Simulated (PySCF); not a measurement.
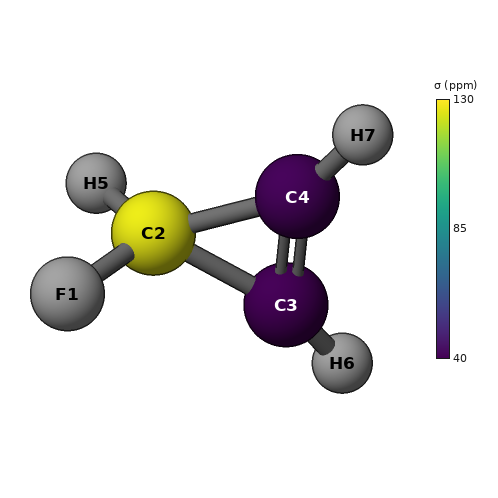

Atoms are coloured by their isotropic NMR shieldings (C only, the others grey). Geometry: a frame of a GFN2-xTB molecular-dynamics simulation, not a minimum. Level of theory: GIAO PBE0/pcSseg-1 NMR shielding, non-relativistic, gas phase (PySCF 2.14.0).

List the isotropic NMR shieldings of the C atoms.

```tsv
atom	σ (ppm)
C2	126.2
C3	40.6
C4	41.1
```

Timing: the PBE0/pcSseg-1 NMR shielding run behind this (7 atoms in its input) took 3.2 s (wall time) on one thread (processor not recorded).
